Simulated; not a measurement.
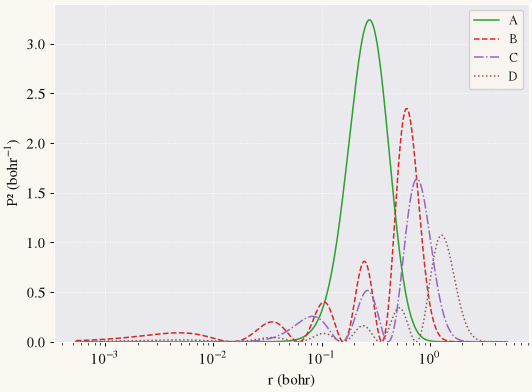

System: the plutonium ion Pu⁴⁺, configuration [Rn] 5f4. Theory: scalar-relativistic Kohn-Sham, r2SCAN, spin-unpolarised, spherical densities, finite nucleus (computed with the in-house radial solver).

```
Z 94
configuration [Rn] 5f4
relativity scalar-relativistic
functional r2scan,r2scan
spin unpolarised
nucleus finite rms 5.8948 fm
c 137.035999084
```

The plot shows the radial probability densities P² of 6s, 5d, 4f and 5s.

### Which curve belongs to which orbital?

A is 4f; B is 5s; C is 5d; D is 6s. 4f: outer maximum at 0.276 bohr, ⟨r⟩ = 0.340 bohr, 0 nodes, eigenvalue −464.7 eV; 5s: outer maximum at 0.610 bohr, ⟨r⟩ = 0.641 bohr, 4 nodes, eigenvalue −386.0 eV; 5d: outer maximum at 0.760 bohr, ⟨r⟩ = 0.839 bohr, 2 nodes, eigenvalue −151.7 eV; 6s: outer maximum at 1.28 bohr, ⟨r⟩ = 1.39 bohr, 5 nodes, eigenvalue −90.6 eV.

The run behind this needed 0.32 s on one thread (processor not recorded).
